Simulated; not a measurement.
# linear Ce chain: one chain at several levels of theory, part 3 of 5

Wanted: the relaxed geometry and the open channels of the linear Ce chain, by several methods.

DFT PBE, plane waves, PAW; relaxation of a chain's period (the session's first sound run).

So far, conductance of the lead as this run defines it (G₀): step 3 (bands of the perfect wire, level PBE, cutoff 420 eV) 2.54; step 5 (bands of the perfect wire, level PBEsol, cutoff 420 eV) 2.80.

In doubt: a part-filled 4f shell, where there is one, can sit in one of many states (steps 2, 3, 4, 5, 6, 7, 8, 9), so energies may not be the lowest and differences between runs may mislead; derivatives with an open 4f shell can jump between states (steps 2, 4, 6, 8, 11), which bears on forces and vibrations.

## Step 6: Relaxing the period, cutoff 500 eV

This step: DFT r2SCAN, plane waves, PAW; relaxation of a chain's period.

The relaxation is repeated under another functional. r2SCAN also reads the kinetic-energy density; it often gives larger moments and wider gaps than PBE, at a higher cost. Against the first PBE run of this kind, the cutoff is 500 eV against 420.

Input file input.yaml:

```yaml
crystal:
  lattice:
    - [7.5, 0.0, 0.0]
    - [0.0, 7.5, 0.0]
    - [0.0, 0.0, 3.7944]
  atoms:
    - { symbol: Ce, position: [0.5, 0.5, 0.0], spin: 1.0 }
magnetization:
  spin_polarized: true
kpoints:
  mp_grid: { grid: [1, 1, 22] }
scf:
  occupations: { method: fermi_dirac, width: 0.05 }
hamiltonian:
  xc: r2scan
relax:
  cell: { fix: [a, b, alpha, beta, gamma] }
  max_steps: 60
```

The run is started by

```
> dft run input.yaml --threads 4 --pin off --max-ram 8192MiB --backend cpu --events-out ev --progress --plain --runs-dir out
```

Numbers of over 12 decimals in the logs are rounded to 6 here.

Log:

```text
[...]
Crystal: 1 atoms, lattice volume = 213.435 Å³
Basis set: ecut = 500 eV, 5429 PW (Γ), exchange–correlation on 240×240×120 points (64 copies of the dense FFT grid, shifted against one another)
Bands: 16, of which v1, the nominal top of the filled ones, is band 6 counted from 1 (5 counted from 0)
Symmetry: 16 space group operations
[...]
-0.999695       0.000000       0.000000
        0.000000      -0.999695       0.000000
        0.000000       0.000000      -0.004878
  P = ⅓ Tr σ = -0.6681 GPa (-6.681 kbar)
--- Relaxed structure (8 steps of the walk, 8 accepted, 1 SCFs on fresh bases) ---
[...]
cell:  # Å, volume = 167.2291 Å³
    - [7.5, 0.0, 0.0]
    - [0.0, 7.5, 0.0]
    - [0.0, 0.0, 2.972962]
  atoms:
    - { symbol: Ce, position: [0.5, 0.5, 0.0] }
[key lines of the parts left out:]
SCF converged after 15 iterations
Magnetization: 3.3327 μB (7.6663 up, 4.3337 down)
Free energy (F): -6587.527656 eV
Fermi energy:    0.169152 eV
```

Wall time 67 s (4 threads of Arm Neoverse V2, shared host); peak memory 0.96 GiB; 4.2 min of CPU time.

Relaxation path:

| step | energy less that of the first step (eV) | largest force component (eV/Å) | pressure (GPa) | volume (Å³) |
| --- | --- | --- | --- | --- |
| 1 | 0.0000 | 0.0000 | -1.19 | 213.44 |
| 2 | -0.0936 | 0.0000 | -1.19 | 206.45 |
| 3 | -0.2196 | 0.0000 | -1.10 | 196.04 |
| 4 | -0.3122 | 0.0000 | -0.99 | 185.64 |
| 5 | -0.3848 | 0.0000 | -0.90 | 175.23 |
| 6 | -0.4058 | 0.0000 | -0.56 | 164.83 |
| 7 | -0.4081 | 0.0000 | -0.69 | 167.91 |
| 8 | -0.4084 | 0.0000 | -0.66 | 167.23 |
| 9* | -0.4075 | 0.0000 | -0.67 | 167.23 |

Relaxation steps marked * repeat the geometry before them on a plane-wave basis chosen anew for their cell, so energy and pressure can jump there.

| cell as run | before | after | change |
| --- | --- | --- | --- |
| c (Å) | 3.794 | 2.973 | -21.6 % |

Final coordinates:

```
Ce
1.0
     7.50000    0.00000    0.00000
     0.00000    7.50000    0.00000
     0.00000    0.00000    2.97296
Ce
1
Direct
  0.50000 0.50000 0.00000
```

The cell's length comes to 2.973 Å, +9.0 % against the first run, with an absolute moment of 3.34 μB a cell. That is -22 % against the start, more than a small adjustment.

The cell shrank by 21.6 % in its periodic edges.

## Step 7: The perfect wire, level r2SCAN, cutoff 500 eV

This step: DFT r2SCAN, plane waves, PAW; channels and complex bands of a perfect chain.

The channels are counted again under r2SCAN, at the period that it gave. Its window is narrower, to save time.

input.yaml, the sections that differ from step 6:

```yaml
crystal:
  lattice:
    - [7.5, 0.0, 0.0]
    - [0.0, 7.5, 0.0]
    - [0.0, 0.0, 2.9729623161]
  atoms:
    - { symbol: Ce, position: [0.5, 0.5, 0.0], spin: 1.99 }
kpoints:
  mp_grid: { grid: [1, 1, 27] }
  band_path: { path: ["Γ", Z], npoints: 60 }
output:
  transmission:
    e_range: [-0.7, 0.7]
    de: 0.035
    kmesh: [1, 1]
    reduced_basis: true
    leads: [[0, 0]]
  dos: { projected: true, e_range: [-6, 4] }
# magnetization, scf, hamiltonian: as in step 6
# relax: removed
```

Log:

```text
[...]
Crystal: 1 atoms, lattice volume = 167.229 Å³
Basis set: ecut = 500 eV, 4283 PW (Γ), exchange–correlation on 240×240×96 points (64 copies of the dense FFT grid, shifted against one another)
Bands: 16, of which v1, the nominal top of the filled ones, is band 6 counted from 1 (5 counted from 0)
Symmetry: 16 space group operations
[...]
k-points: 14 of 27
[...]
--- Transmission ---
  basis      : 593 plane waves across, 4 finite elements along
  points     : 1, standing for a mesh of 1 x 1
[...]
crystal 0  : Ce1, at the sites [0, 0], period 2.9730 Å: whole cells are its period
[...]
filled         : 5.7 meV over the level at which it is neutral
    channels       : 3.000000e0 up, 2.000000e0 down
[...]
[key lines of the parts left out:]
SCF converged after 2 iterations
Magnetization: 2.3579 μB (7.1789 up, 4.8211 down)
Free energy (F): -6587.523837 eV
Fermi energy:    0.287489 eV
```

Run time: 6.9 min. Hardware: 4 threads; peak memory 1.9 GiB; 22 min of CPU time.

At the computed energy nearest the Fermi level there are 3 spin-up and 2 spin-down channels, and the thermal average gives 2.47 G₀. The absolute moment is 2.61 μB here against 3.34 μB at the end of the relaxation, so the two runs did not end in the same magnetic state.

## Step 8: The relaxed wire

This step: DFT LDA, plane waves, PAW; relaxation of a chain's period.

The relaxation is repeated under another functional. LDA has no gradient terms and tends to overbind, so it marks the short end of the likely bond lengths.

input.yaml, the sections that differ from step 7:

```yaml
crystal:
  lattice:
    - [7.5, 0.0, 0.0]
    - [0.0, 7.5, 0.0]
    - [0.0, 0.0, 3.7944]
  atoms:
    - { symbol: Ce, position: [0.5, 0.5, 0.0], spin: 1.0 }
kpoints:
  mp_grid: { grid: [1, 1, 22] }
hamiltonian:
  xc: lda
relax:
  cell: { fix: [a, b, alpha, beta, gamma] }
  max_steps: 60
# magnetization, scf: as in step 7
# output: removed
```

Log:

```text
[...]
Crystal: 1 atoms, lattice volume = 213.435 Å³
Basis set: ecut = 420 eV, 4157 PW (Γ)
Bands: 16, of which v1, the nominal top of the filled ones, is band 6 counted from 1 (5 counted from 0)
Symmetry: 16 space group operations
[...]
k-points: 12 of 22
[...]
Starting moments: Σ|m| = 1 μB on 1 of 1 site
[...]
-0.759487      -0.000000       0.000000
       -0.000000      -0.759487       0.000000
        0.000000       0.000000      -0.038621
  P = ⅓ Tr σ = -0.5192 GPa (-5.192 kbar)
--- Relaxed structure (10 steps of the walk, 10 accepted, 1 SCFs on fresh bases) ---
[...]
cell:  # Å, volume = 145.2999 Å³
    - [7.5, 0.0, 0.0]
    - [0.0, 7.5, 0.0]
    - [0.0, 0.0, 2.583110]
  atoms:
    - { symbol: Ce, position: [0.5, 0.5, 0.0] }
[key lines of the parts left out:]
SCF converged after 10 iterations
Magnetization: 1.3738 μB (6.6869 up, 5.3131 down)
Free energy (F): -6394.838912 eV
Fermi energy:    0.266025 eV
```

It took 16 s on 4 threads; peak memory 0.46 GiB; 57 s of CPU time.

The steps of the relaxation:

| step | energy less that of the first step (eV) | largest force component (eV/Å) | pressure (GPa) | volume (Å³) |
| --- | --- | --- | --- | --- |
| 1 | 0.0000 | 0.0000 | -1.29 | 213.44 |
| 2 | -0.1380 | 0.0000 | -1.30 | 204.98 |
| 3 | -0.3035 | 0.0000 | -1.26 | 194.58 |
| 4 | -0.4538 | 0.0000 | -1.22 | 184.17 |
| 5 | -0.6343 | 0.0000 | -1.45 | 173.77 |
| 6 | -0.8308 | 0.0000 | -1.40 | 163.36 |
| 7 | -0.9866 | 0.0000 | -1.04 | 152.96 |
| 8 | -1.0272 | 0.0000 | -0.21 | 142.55 |
| 9 | -1.0325 | 0.0000 | -0.52 | 145.50 |
| 10 | -1.0326 | 0.0000 | -0.52 | 145.30 |
| 11* | -1.0311 | 0.0000 | -0.52 | 145.30 |

Relaxation steps marked * repeat the geometry before them on a plane-wave basis chosen anew for their cell, so energy and pressure can jump there.

| cell as run | before | after | change |
| --- | --- | --- | --- |
| c (Å) | 3.794 | 2.583 | -31.9 % |

Final coordinates:

```
Ce
1.0
     7.50000    0.00000    0.00000
     0.00000    7.50000    0.00000
     0.00000    0.00000    2.58311
Ce
1
Direct
  0.50000 0.50000 0.00000
```

The cell's length comes to 2.583 Å, -5.3 % against the first run, with an absolute moment of 1.38 μB a cell. That is -32 % against the start, more than a small adjustment.

The cell shrank by 31.9 % in its periodic edges.

## Step 9: Bands of the perfect wire, level LDA, cutoff 420 eV

This step: DFT LDA, plane waves, PAW; channels and complex bands of a perfect chain.

The channels are counted again under LDA, at the period that it gave.

input.yaml, the sections that differ from step 8:

```yaml
crystal:
  lattice:
    - [7.5, 0.0, 0.0]
    - [0.0, 7.5, 0.0]
    - [0.0, 0.0, 2.5831098693]
  atoms:
    - { symbol: Ce, position: [0.5, 0.5, 0.0], spin: 1.05 }
kpoints:
  mp_grid: { grid: [1, 1, 31] }
  band_path: { path: ["Γ", Z], npoints: 60 }
output:
  transmission:
    e_range: [-2, 2]
    de: 0.035
    kmesh: [1, 1]
    reduced_basis: true
    leads: [[0, 0]]
  dos: { projected: true, e_range: [-6, 4] }
# magnetization, scf, hamiltonian: as in step 8
# relax: removed
```

Log:

```text
[...]
Crystal: 1 atoms, lattice volume = 145.300 Å³
Basis set: ecut = 420 eV, 2857 PW (Γ)
Bands: 16, of which v1, the nominal top of the filled ones, is band 6 counted from 1 (5 counted from 0)
Symmetry: 16 space group operations
[...]
k-points: 16 of 31
[...]
Starting moments: Σ|m| = 1.05 μB on 1 of 1 site
[...]
--- Transmission ---
  basis      : 497 plane waves across, 4 finite elements along
  points     : 1, standing for a mesh of 1 x 1
[...]
crystal 0  : Ce1, at the sites [0, 0], period 2.5831 Å: whole cells are its period
[...]
filled         : 12.5 meV under the level at which it is neutral
    channels       : 4.000000e0 up, 3.000000e0 down
[...]
[key lines of the parts left out:]
SCF converged after 13 iterations
Magnetization: 1.4249 μB (6.7125 up, 5.2875 down)
Free energy (F): -6394.837877 eV
Fermi energy:    0.264260 eV
```

Wall time 42 s (4 threads); peak memory 0.63 GiB.

The open channels of the lead by energy, zero at the Fermi level:

| energy (eV) | spin up | spin down |
| --- | --- | --- |
| -1.7550 | 0 | 0 |
| -1.5100 | 2 | 0 |
| -1.2650 | 2 | 0 |
| -0.9850 | 3 | 2 |
| -0.7400 | 3 | 3 |
| -0.4950 | 3 | 3 |
| -0.2500 | 3 | 3 |
| -0.0050 | 4 | 3 |
| 0.2400 | 2 | 3 |
| 0.4850 | 1 | 5 |
| 0.7650 | 1 | 5 |
| 1.0100 | 3 | 1 |
| 1.2550 | 3 | 1 |
| 1.5000 | 3 | 1 |
| 1.7450 | 5 | 3 |

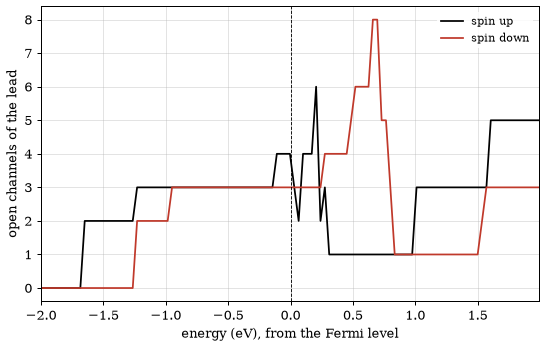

Open channels of the lead, plotted against energy.

At the computed energy nearest the Fermi level there are 4 spin-up and 3 spin-down channels, and the thermal average gives 3.41 G₀.

## Step 10: Side by side

Times are for 4 threads of Arm Neoverse V2, shared host. Results by setting:

| no. | level | conductance of the lead as this run defines it (G₀) | absolute moment (μB) | time | memory (GiB) |
| --- | --- | --- | --- | --- | --- |
| 1 | PBE | 2.538 | 1.672 | 68 s | 0.68 |
| 2 | PBEsol | 2.805 | 1.543 | 51 s | 0.67 |
| 3 | r2SCAN | 2.471 | 2.613 | 6.9 min | 1.9 |
| 4 | LDA | 3.408 | 1.426 | 42 s | 0.63 |

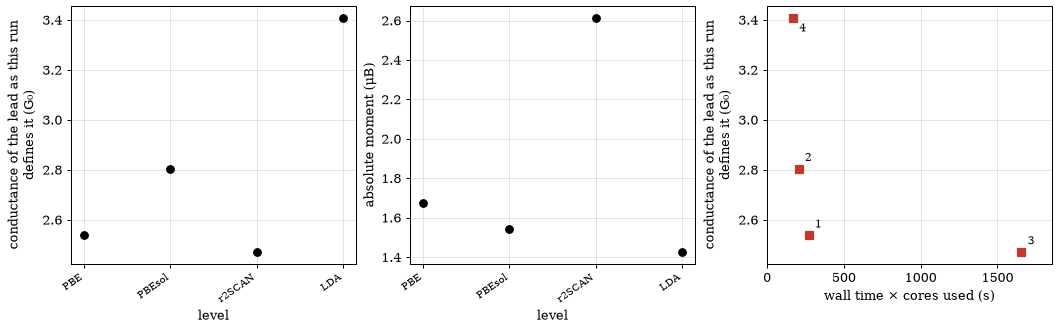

The series as plots; the last panel sets the first result against cost, with the runs numbered as in the table.

## Step 11: The relaxed wire, cutoff 660 eV

This step: DFT PBE, plane waves, PAW (JTH); relaxation of a chain's period.

The same functional on other atomic datasets tests how far the result hangs on the treatment of the cores. Against the first PBE run of this kind, the cutoff is 660 eV against 420.

input.yaml, the sections that differ from step 9:

```yaml
crystal:
  lattice:
    - [7.5, 0.0, 0.0]
    - [0.0, 7.5, 0.0]
    - [0.0, 0.0, 3.7944]
  atoms:
    - { symbol: Ce, position: [0.5, 0.5, 0.0], spin: 1.0 }
kpoints:
  mp_grid: { grid: [1, 1, 22] }
hamiltonian:
  xc: pbe
  pseudopotentials: { kind: paw, source: jth }
relax:
  cell: { fix: [a, b, alpha, beta, gamma] }
  max_steps: 60
# magnetization, scf: as in step 9
# output: removed
```

Log:

```text
[...]
-0.722475       0.000000       0.000000
        0.000000      -0.722475       0.000000
        0.000000       0.000000       0.009767
  P = ⅓ Tr σ = -0.4784 GPa (-4.784 kbar)
--- Relaxed structure (9 steps of the walk, 8 accepted, 1 SCFs on fresh bases) ---
[...]
cell:  # Å, volume = 154.6453 Å³
    - [7.5, 0.0, 0.0]
    - [0.0, 7.5, 0.0]
    - [0.0, 0.0, 2.749249]
  atoms:
    - { symbol: Ce, position: [0.5, 0.5, 0.0] }
[key lines of the parts left out:]
SCF converged after 10 iterations
Magnetization: 1.7166 μB (6.8583 up, 5.1417 down)
Free energy (F): -6556.068661 eV
Fermi energy:    0.293381 eV
```

Run time: 28 s. Hardware: 4 threads; peak memory 0.67 GiB.

The cell's length comes to 2.749 Å, +0.8 % against the first run, with an absolute moment of 1.72 μB a cell. That is -28 % against the start, more than a small adjustment.

## Step 12: Relaxing the period

This step: DFT PBE, plane waves, PAW; relaxation of a chain's period.

The same relaxation without spin shows what magnetism does to the bond.

input.yaml, the sections that differ from step 11:

```yaml
crystal:
  lattice:
    - [7.5, 0.0, 0.0]
    - [0.0, 7.5, 0.0]
    - [0.0, 0.0, 3.7944]
  atoms:
    - { symbol: Ce, position: [0.5, 0.5, 0.0] }
hamiltonian:
  xc: pbe
# kpoints, scf, relax: as in step 11
# magnetization: removed
```

Log:

```text
[...]
Crystal: 1 atoms, lattice volume = 213.435 Å³
Basis set: ecut = 420 eV, 4157 PW (Γ), exchange–correlation on 108×108×54 points (8 copies of the dense FFT grid, shifted against one another)
Bands: 16, of which v1, the nominal top of the filled ones, is band 6 counted from 1 (5 counted from 0)
Symmetry: 16 space group operations
[...]
k-points: 12 of 22
[...]
--- Stress (GPa, compression-positive) ---
       -0.698769       0.000000       0.000000
        0.000000      -0.698769       0.000000
        0.000000       0.000000       0.007412
  P = ⅓ Tr σ = -0.4634 GPa (-4.634 kbar)
--- Relaxed structure (10 steps of the walk, 10 accepted, 2 SCFs on fresh bases) ---
[...]
cell:  # Å, volume = 150.8304 Å³
    - [7.5, 0.0, 0.0]
    - [0.0, 7.5, 0.0]
    - [0.0, 0.0, 2.681429]
  atoms:
    - { symbol: Ce, position: [0.5, 0.5, 0.0] }
[key lines of the parts left out:]
SCF converged after 7 iterations
Free energy (F): -6573.175712 eV
Fermi energy:    0.385979 eV
```

Elapsed: 9.3 s, on 4 threads; peak memory 0.44 GiB; 33 s of CPU time.

The cell's length comes to 2.681 Å, -1.7 % against the first run, with spin left out. That is -29 % against the start, more than a small adjustment.

## Step 13: The series together

Times are for 4 threads of Arm Neoverse V2, shared host. The runs compared:

| no. | level | cell length along the wire (Å) | absolute moment (μB) | time | memory (GiB) |
| --- | --- | --- | --- | --- | --- |
| 1 | PBE | 2.727 | 1.744 | 21 s | 0.5 |
| 2 | PBEsol | 2.635 | 1.462 | 23 s | 0.49 |
| 3 | r2SCAN | 2.973 | 3.345 | 67 s | 0.96 |
| 4 | LDA | 2.583 | 1.376 | 16 s | 0.46 |
| 5 | PBE, JTH files | 2.749 | 1.717 | 28 s | 0.67 |
| 6 | PBE, no spin | 2.681 | 0 | 9.3 s | 0.44 |

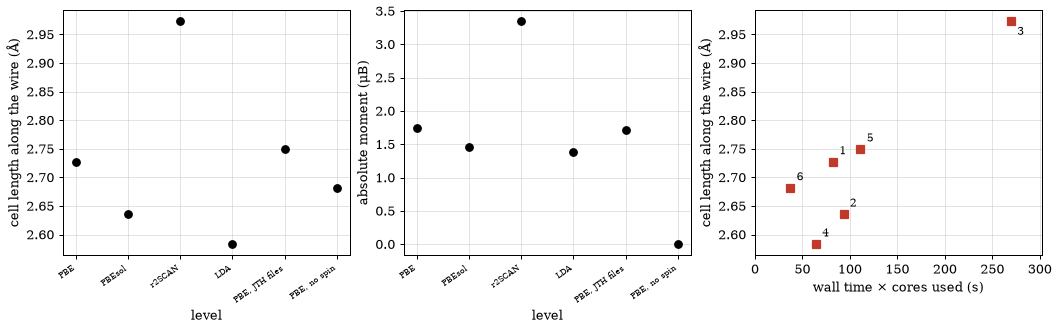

The series as plots; the last panel sets the first result against cost, with the runs numbered as in the table.

(Part 3 of 5 ends here.)

[Logs are printed without paths, hosts, clocks, repeated set-up lines and the standing remarks that a program may print on its own settings, such as how far it seeks lower states.]

[Hosts, paths, dates, database ids (printed as entryN), source tags and the programs' standing remarks are cut or masked in the printed files.]
